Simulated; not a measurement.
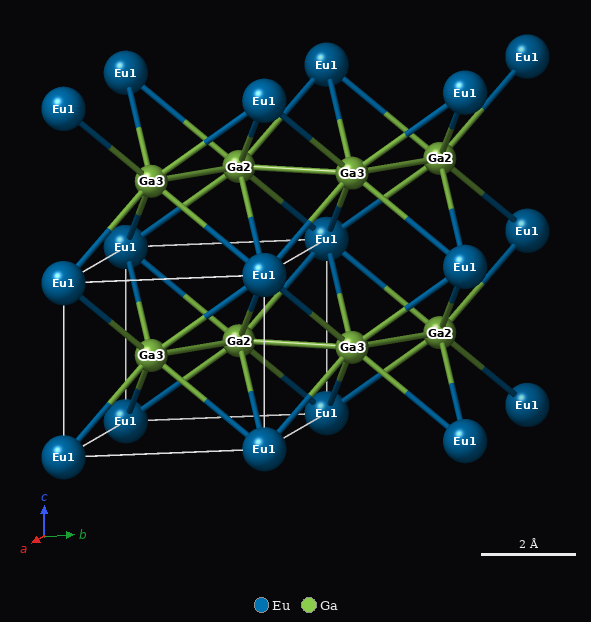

*The structure (ball-and-stick view of the cell of the calculation, repeated 1 × 2 × 2, seen slightly off an axis; atoms are numbered from 1 in the order of the input). An atom can appear more than once, as a periodic image.*

Near neighbours in the periodic cell (some may lie outside the picture): Eu has 12 Ga at 3.18 Å; Ga has 6 Eu at 3.18 Å and 3 Ga at 2.55 Å.

Run report: EuGa$_{2}$, single-point calculation

System: EuGa$_{2}$ (P6/mmm, 3 atoms in the cell).
Method: DFT, PBEsol, plane waves, PAW, spin-polarised.

The structure was built on a prototype by a generator; it need not be a known phase. Figures and captions count atoms from 1; the log counts them from 0 in places.

Input:
```yaml
crystal:
  lattice:
    - [4.4173935205, 0.0, 0.0]
    - [-2.2086967603, 3.8255750073, 0.0]
    - [0.0, 0.0, 3.8087641992]
  atoms:
    - { symbol: Eu, position: [0.0, 0.0, 0.0], spin: 7.4 }
    - { symbol: Ga, position: [0.3333333333, 0.6666666667, 0.5] }
    - { symbol: Ga, position: [0.6666666667, 0.3333333333, 0.5] }
basis:
  ecutwfc: 420
kpoints:
  mp_grid: { grid: [9, 9, 8] }
hamiltonian:
  xc: pbesol
scf:
  occupations: { method: gaussian, width: 0.05 }
  lower_state_search: "off"
  convergence: { dr2_threshold: 1.0e-11 }
output:
  forces: true
  eigenvalues: true
  stress: true
magnetization:
  spin_polarized: true
accuracy: low
```

Command:
```bash
dft run input.yaml --threads 8 --pin off --max-ram 14336MiB --backend cpu --events-out ev --progress --plain --runs-dir out
```

Output:
```
Engine: dft, aarch64-unknown-linux-gnu
Pseudopotentials: kind: paw
Pseudopotential: Eu, paw, valence charge 17, recommended cutoff 420 eV (normal), Eu.paw
Pseudopotential: Ga, paw, valence charge 13, recommended cutoff 420 eV (normal), Ga.paw
Functional definition: PBEsol
  exchange = pbesol_x
  correlation = pbesol_c
Crystal: 3 atoms, lattice volume = 64.365 Å³
Basis set: ecut = 420 eV, 1267 PW (Γ), exchange–correlation on 60×60×54 points (8 copies of the dense FFT grid, shifted against one another)
Bands: 31, of which v1, the nominal top of the filled ones, is band 22 counted from 1 (21 counted from 0)
Symmetry: 24 space group operations
Space group: P6/mmm (ITA 191), of the structure as read, at distance tolerance 4.0e-5 Å
Magnetic group: BNS 191.233 (UNI 1463), of the structure as read, at distance tolerance 4.0e-5 Å
k-points: 60 of 648
Non-local potential: Eu, projectors of the file, l = 0: 3, l = 1: 2, l = 2: 2, l = 3: 3
Non-local potential: Ga, projectors of the file, l = 0: 2, l = 1: 2, l = 2: 3, l = 3: 1
PAW form: soft (Blöchl's): semilocal exchange-correlation on the pseudo side does not see the compensation charge
PAW frozen core: Eu, regenerated for the run's functional, and the local potential with it (the file was generated under x = pbe(κ = 0.804, μ = 0.2195149727645171), c = pbe(β = 0.06672455060314922))
PAW frozen core: Ga, regenerated for the run's functional, and the local potential with it (the file was generated under x = pbe(κ = 0.804, μ = 0.2195149727645171), c = pbe(β = 0.06672455060314922))
PAW one-centre angular grid: Eu, 590 points (default); XC on 64 Gauss nodes
PAW one-centre angular grid: Ga, 590 points (default); XC on 64 Gauss nodes
Initial density: superposition of atomic densities (chi_scale 0.1, normalization cell)
Starting moments: Σ|m| = 7.4 μB on 1 of 3 sites
Initial wavefunctions: pseudopotential atomic-orbital guess
Functional: x = pbesol(κ = 0.804, μ = 0.12345679012345678), c = pbesol(β = 0.046)
SCF iter   1: F=—  HF=-16150.655832 eV  |F-HF|=—  |Δ(HF+E_count)|=         —  Δρ=2.36e-1 (↑2.36e-1 ↓1.83e-1)  dr2=2.50e0  dr2_m=2.58e1  M=7.675 μB ∫|m|=7.744 μB  β_m=1.00  ethr=3.10e-3  ⟨swp⟩=6.0  Hψ=15130  notcnv=0
preconditioner: auto → Kerker (q_TF=auto, 2.551 Å⁻¹)  [metal: Δε(μ)=0.029 eV  Ē_g=13.269 eV  σ=0.050 eV  W_gap=0.31  n_scr=20 (ndim 8)  ℏωp=29.6 eV  f_vac=0.000  D(μ)=1.20/eV (n_scr^D=8)]
spin=Collinear: Kerker preconditioning applied to the charge; magnetization (m = ρ↑ − ρ↓) channel mixes plain (no charge-response kernel on spin).
SCF iter   2: F=—  HF=-16144.679682 eV  |F-HF|=—  |Δ(HF+E_count)|=    5.98e0  Δρ=2.00e-2 (↑1.30e-2 ↓2.00e-2)  dr2=2.11e-1  dr2_m=1.00e-1  M=7.212 μB ∫|m|=7.281 μB  β_m=0.30  ethr=3.10e-3  ⟨swp⟩=3.0  Hψ=10114  notcnv=0  defer=202
SCF iter   3: F=—  HF=-16148.576653 eV  |F-HF|=—  |Δ(HF+E_count)|=    3.90e0  Δρ=2.98e-2 (↑2.98e-2 ↓1.03e-2)  dr2=4.68e-1  dr2_m=1.82e-1  M=7.317 μB ∫|m|=7.387 μB  β_m=1.00  ethr=4.91e-4  ⟨swp⟩=2.3  Hψ=6609  notcnv=0  defer=207
SCF iter   4: F=—  HF=-16150.418158 eV  |F-HF|=—  |Δ(HF+E_count)|=    1.84e0  Δρ=7.39e-2 (↑7.39e-2 ↓6.04e-3)  dr2=3.16e0  dr2_m=8.49e-1  M=6.565 μB ∫|m|=6.621 μB  β_m=0.30  ethr=4.91e-4  ⟨swp⟩=3.4  Hψ=8089  notcnv=0  defer=207
SCF iter   5: F=—  HF=-16151.473293 eV  |F-HF|=—  |Δ(HF+E_count)|=    1.06e0  Δρ=1.21e-2 (↑1.21e-2 ↓4.77e-3)  dr2=3.72e-2  dr2_m=3.90e-2  M=7.135 μB ∫|m|=7.189 μB  β_m=1.00  ethr=4.91e-4  ⟨swp⟩=2.9  Hψ=7356  notcnv=0  defer=200
SCF iter   6: F=—  HF=-16151.992633 eV  |F-HF|=—  |Δ(HF+E_count)|=   5.19e-1  Δρ=2.92e-3 (↑2.92e-3 ↓1.85e-3)  dr2=1.00e-2  dr2_m=4.38e-4  M=7.114 μB ∫|m|=7.164 μB  β_m=1.00  ethr=8.64e-5  ⟨swp⟩=2.5  Hψ=7359  notcnv=0  defer=197
SCF iter   7: F=—  HF=-16152.337010 eV  |F-HF|=—  |Δ(HF+E_count)|=   3.44e-1  Δρ=2.98e-3 (↑2.98e-3 ↓1.25e-3)  dr2=2.85e-3  dr2_m=2.50e-3  M=7.084 μB ∫|m|=7.132 μB  β_m=0.30  ethr=2.33e-5  ⟨swp⟩=2.5  Hψ=7306  notcnv=0  defer=195
Mixer restart at iter 7: flushing history
spin-set hold released at iteration 7 (site moments contracting): the magnetisation degrees of freedom join the quasi-Newton model from the next iteration; the mixer history was flushed
SCF iter   8: F=—  HF=-16152.476266 eV  |F-HF|=—  |Δ(HF+E_count)|=   1.39e-1  Δρ=3.10e-3 (↑3.10e-3 ↓1.48e-3)  dr2=9.99e-3  dr2_m=6.80e-4  M=7.114 μB ∫|m|=7.162 μB  β_m=0.65  ethr=6.63e-6  ⟨swp⟩=2.0  Hψ=6421  notcnv=0  defer=193
SCF iter   9: F=—  HF=-16152.720938 eV  |F-HF|=—  |Δ(HF+E_count)|=   2.45e-1  Δρ=6.17e-2 (↑6.17e-2 ↓4.12e-3)  dr2=2.22e0  dr2_m=5.84e-1  M=6.633 μB ∫|m|=6.678 μB  β_m=0.38  ethr=6.63e-6  ⟨swp⟩=3.7  Hψ=9722  notcnv=0  defer=193  recentre
SCF iter  10: F=—  HF=-16152.608704 eV  |F-HF|=—  |Δ(HF+E_count)|=   1.12e-1  Δρ=9.69e-4 (↑8.59e-4 ↓9.69e-4)  dr2=1.33e-3  dr2_m=1.45e-4  M=7.101 μB ∫|m|=7.148 μB  β_m=0.49  ethr=6.63e-6  ⟨swp⟩=3.3  Hψ=9136  notcnv=0  defer=187
SCF iter  11: F=—  HF=-16152.609817 eV  |F-HF|=—  |Δ(HF+E_count)|=   1.11e-3  Δρ=1.43e-3 (↑1.43e-3 ↓4.43e-4)  dr2=6.19e-4  dr2_m=5.06e-4  M=7.091 μB ∫|m|=7.137 μB  β_m=0.75  ethr=3.10e-6  ⟨swp⟩=2.0  Hψ=5723  notcnv=0  defer=187
SCF iter  12: F=—  HF=-16152.609869 eV  |F-HF|=—  |Δ(HF+E_count)|=   5.19e-5  Δρ=7.59e-4 (↑7.59e-4 ↓1.54e-4)  dr2=2.35e-4  dr2_m=1.19e-4  M=7.097 μB ∫|m|=7.143 μB  β_m=0.87  ethr=1.44e-6  ⟨swp⟩=1.1  Hψ=3559  notcnv=0  defer=187
SCF iter  13: F=—  HF=-16152.609880 eV  |F-HF|=—  |Δ(HF+E_count)|=   1.12e-5  Δρ=6.47e-4 (↑6.47e-4 ↓5.62e-5)  dr2=2.49e-4  dr2_m=6.62e-5  M=7.098 μB ∫|m|=7.144 μB  β_m=0.94  ethr=5.47e-7  ⟨swp⟩=1.0  Hψ=3533  notcnv=0  defer=187
SCF iter  14: F=—  HF=-16152.609871 eV  |F-HF|=—  |Δ(HF+E_count)|=   8.92e-6  Δρ=4.05e-4 (↑4.05e-4 ↓4.31e-5)  dr2=1.04e-4  dr2_m=2.47e-5  M=7.099 μB ∫|m|=7.145 μB  β_m=0.66  ethr=5.47e-7  ⟨swp⟩=1.0  Hψ=3533  notcnv=0  defer=187
SCF iter  15: F=—  HF=-16152.609865 eV  |F-HF|=—  |Δ(HF+E_count)|=   6.53e-6  Δρ=1.97e-4 (↑1.97e-4 ↓2.37e-5)  dr2=2.61e-5  dr2_m=5.89e-6  M=7.100 μB ∫|m|=7.146 μB  β_m=0.41  ethr=2.41e-7  ⟨swp⟩=1.0  Hψ=3533  notcnv=0  defer=187
SCF iter  16: F=—  HF=-16152.609869 eV  |F-HF|=—  |Δ(HF+E_count)|=   4.33e-6  Δρ=4.87e-5 (↑4.87e-5 ↓9.70e-6)  dr2=1.68e-6  dr2_m=3.99e-7  M=7.100 μB ∫|m|=7.147 μB  β_m=0.50  ethr=6.06e-8  ⟨swp⟩=1.0  Hψ=3534  notcnv=0  defer=187
SCF iter  17: F=—  HF=-16152.609870 eV  |F-HF|=—  |Δ(HF+E_count)|=   1.31e-6  Δρ=2.78e-6 (↑2.78e-6 ↓2.70e-6)  dr2=9.24e-9  dr2_m=2.88e-9  M=7.100 μB ∫|m|=7.147 μB  β_m=0.66  ethr=3.90e-9  ⟨swp⟩=1.3  Hψ=3640  notcnv=0  defer=187
SCF iter  18: F=—  HF=-16152.609870 eV  |F-HF|=—  |Δ(HF+E_count)|=   8.74e-9  Δρ=1.17e-6 (↑9.88e-7 ↓1.17e-6)  dr2=1.46e-9  dr2_m=3.21e-10  M=7.100 μB ∫|m|=7.147 μB  β_m=0.83  ethr=2.15e-11  ⟨swp⟩=2.6  Hψ=6061  notcnv=0  defer=187
SCF iter  19: F=—  HF=-16152.609870 eV  |F-HF|=—  |Δ(HF+E_count)|=   2.05e-9  Δρ=5.79e-7 (↑5.79e-7 ↓2.59e-7)  dr2=1.89e-10  dr2_m=6.87e-11  M=7.100 μB ∫|m|=7.147 μB  β_m=0.91  ethr=3.40e-12  ⟨swp⟩=2.0  Hψ=6121  notcnv=0  defer=187
SCF iter  20: F=—  HF=-16152.609870 eV  |F-HF|=—  |Δ(HF+E_count)|=  9.46e-11  Δρ=5.31e-7 (↑5.31e-7 ↓8.48e-8)  dr2=1.59e-10  dr2_m=4.29e-11  M=7.100 μB ∫|m|=7.147 μB  β_m=0.96  ethr=1.00e-12  ⟨swp⟩=2.2  Hψ=4732  notcnv=0  defer=187
SCF iter  21: F=—  HF=-16152.609870 eV  |F-HF|=—  |Δ(HF+E_count)|=  3.64e-12  Δρ=1.47e-7 (↑1.47e-7 ↓1.24e-8)  dr2=1.22e-11  dr2_m=3.36e-12  M=7.100 μB ∫|m|=7.147 μB  β_m=0.92  ethr=1.00e-12  ⟨swp⟩=1.1  Hψ=3546  notcnv=0  defer=187
SCF iter  22: F=-16152.609870 eV  HF=-16152.609870 eV  |F-HF|=5.46e-12  |Δ(HF+E_count)|=  3.64e-12  Δρ=2.63e-8 (↑2.63e-8 ↓5.33e-9)  dr2=5.31e-13  dr2_m=8.92e-14  M=7.100 μB ∫|m|=7.147 μB  ethr=1.00e-12  ⟨swp⟩=11.1  Hψ=16884  notcnv=0
SCF 1 converged in 22 iterations: F = -16152.609870 eV  dr2 = 5.31e-13
  greatest PAW one-centre occupation: 1.000 electrons in one spin orbital (limit 2), on the Eu atom at site 0 (counted from 0), in its partial waves of l = 0
```

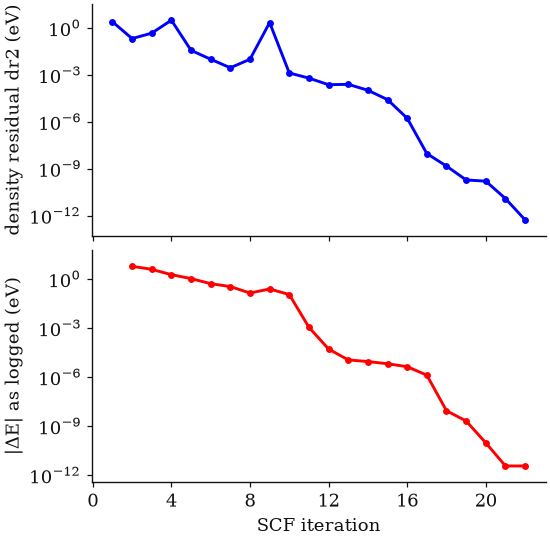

*Convergence of the self-consistent field: density residual dr2 and size of the energy change against the SCF iteration.*

The residual falls unevenly and jumps up by a factor of two or more 4 times on the way down.

```
SCF converged after 22 iterations
Magnetization: 7.1003 μB (25.0502 up, 17.9498 down)
Absolute magnetization: 7.1460 μB (∫|ρ↑−ρ↓|, with the PAW one-centre terms)
Spin contamination: 0.0242 ħ² per cell (⟨S²⟩ above its minimum at these occupations)
Per-site moments (μB) at R_I (Å): [(6.731552826430686, 1.3129640012203023), (0.00610587621511331, 1.0520331270027943), (0.006105876215113348, 1.0520331270027943)]
Free energy (F): -16152.609870 eV
Harris-Foulkes:  -16152.609870 eV  (|F-HF|=5.46e-12)
Internal energy: -16152.607485 eV  (E = F + TS)
E sigma→0 (E₀):  -16152.608678 eV
Entropy (-TS):   -0.002385 eV (-0.795 meV/atom)
Fermi energy:    11.588671 eV
--- Per-component energies (eV) ---
  E_band       = -19.338926
  E_kinetic    = 591.314916
  E_local      = -5373.138411  (includes V_loc(G=0)·N_el)
  E_nonlocal   = 1311.247395
  E_hartree    = 2402.810077
  E_xc         = -318.024369
  E_vxc        = -324.971582  (∫ρ·V_xc dr)
  E_paw        = -10175.231506  (= ΣΔE_a)
  E_vpaw       = -1029.411166  (= ΣTr[D̂ρ^β])
  E_aug_tail   = -0.000252  (compensation charges beyond the density's cutoff)
  E_ewald      = -4593.898122
  E_core_change = 2.312787  (= ΣΔE_core)
  E_smearing   = -0.002385  (= −TS)
  E_closure    = -0.000000  (closes the sum)
  Σ components = -16152.609870   (vs F -16152.609870, Δ=0.00e0)
--- Forces (eV/Å), atoms counted from 1 ---
  atom   1  Eu    -0.00000000    -0.00000000     0.00000000
  atom   2  Ga     0.00000000     0.00000000     0.00000000
  atom   3  Ga    -0.00000000     0.00000000     0.00000000
  max |Σ_I F_I| component: 1.85e-17 eV/Å
--- Stress (GPa, compression-positive) ---
       -0.035151       0.000000       0.000000
        0.000000      -0.035151       0.000000
        0.000000       0.000000      -0.041538
  P = ⅓ Tr σ = -0.0373 GPa (-0.373 kbar)
--- Band table (eV; the first three rows and the last of 120) ---
  k-point 0 ↑: bands = ["-29.4818", "-8.1976", "-8.1976", "-8.1550", "-3.2494", "-3.1522", "-3.1522", "-3.1450", "-3.1450", "-2.9973", "-2.9973", "-2.9568", "-2.9568", "-2.9341", "1.9993", "10.1309", "10.1309", "10.5637", "11.0962", "11.1789", "11.1789", "11.2854", "11.2854", "11.3441", "11.5464", "12.1018", "13.1782", "15.2949", "15.2949", "15.5173", "15.5173"]
  k-point 1 ↑: bands = ["-29.4794", "-8.2146", "-8.1915", "-8.1915", "-3.2434", "-3.1526", "-3.1526", "-3.1475", "-3.1475", "-3.0021", "-3.0021", "-2.9538", "-2.9538", "-2.9290", "2.1787", "10.2465", "10.2465", "10.6483", "10.6815", "11.1886", "11.1886", "11.3054", "11.3258", "11.3258", "11.3445", "12.1365", "13.2941", "13.9915", "13.9915", "17.0873", "17.0873"]
  k-point 2 ↑: bands = ["-29.4735", "-8.3540", "-8.1765", "-8.1765", "-3.2292", "-3.1567", "-3.1567", "-3.1503", "-3.1503", "-3.0116", "-3.0116", "-2.9486", "-2.9486", "-2.9168", "2.6657", "9.2909", "10.5214", "10.5214", "10.8615", "11.2216", "11.2216", "11.2280", "11.3454", "11.5114", "11.5114", "12.2633", "12.9102", "12.9102", "14.2394", "15.7796", "15.7796"]
  k-point 59 ↓: bands = ["-26.4505", "-6.2912", "-6.0209", "-6.0209", "-3.3327", "-3.2074", "-3.2074", "-3.1921", "-3.0252", "-3.0252", "-2.9226", "-2.9104", "-2.9104", "-2.7611", "5.3575", "5.3575", "9.9428", "10.6913", "10.6913", "14.7790", "15.1061", "15.1061", "15.7064", "15.9197", "15.9494", "15.9494", "16.2030", "16.6269", "16.6269", "18.0917", "18.0917"]
```

Results in brief:

- outcome: converged
- space group (tolerance 0.01 Å): P6/mmm (191)
- electrons treated: 43
- free energy: −16152.6099 eV
- Fermi energy: 11.589 eV
- gap on the k-point mesh: none (metallic)
- net moment of the cell: 7.10 μB
- integrated absolute moment: 7.15 μB
- pressure: −0.04 GPa
- largest force (length of the vector): under 0.001 eV/Å
- hardware: 8 threads of Arm Neoverse V2, 24 GiB of memory available, shared host
- wall time: 3.5 s (CPU time 25 s)
- peak memory: 0.54 GiB

Notes:

Settings chosen away from the usual ones: accuracy set to low; scf.convergence.dr2_threshold set to 1e-11. These settings are looser than, or depart from, a standard set-up, so the numbers are not reference values for this system. The input asks for low accuracy.
